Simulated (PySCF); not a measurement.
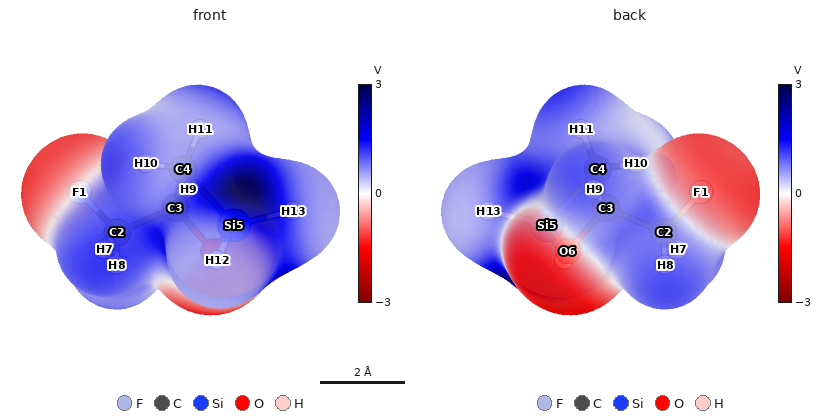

The picture shows: C3H7FOSi (SMILES FC[C@H]1C[SiH2]O1). The electrostatic potential painted on the density surface at 0.004 e/bohr³, seen from the front and from behind; red is negative and blue positive.

Geometry: GFN2-xTB.

These are results of PBE0/pcSseg-1, SCF density, gas phase, non-relativistic (PySCF 2.14.0), not measurements.

```xyz
13

F     2.3721    1.0444    0.2654
C     1.6450    0.0562   -0.3473
C     0.4192   -0.2919    0.4811
C    -0.6709    0.7855    0.4955
Si   -1.7088   -0.5372   -0.4054
O    -0.2836   -1.3581   -0.1630
H     1.3471    0.4299   -1.3321
H     2.2991   -0.8143   -0.4570
H     0.7306   -0.6192    1.4772
H    -0.3919    1.6817   -0.0498
H    -0.9779    1.0720    1.4962
H    -1.9765   -0.3184   -1.8214
H    -2.8079   -1.1299    0.3429
```

### Where is the surface potential most negative and most positive?

The most negative region (about −1.7 V) lies over O6, the most positive (about +2.9 V) over Si5. O6 is a likely acceptor of a hydrogen bond.

Timing: the PBE0/pcSseg-1 NMR shielding run behind this (13 atoms in its input) needed 19 s of wall time on one thread of Arm Neoverse V1, with a peak memory of 0.7 GiB. The host was shared with other jobs, which can slow a run.
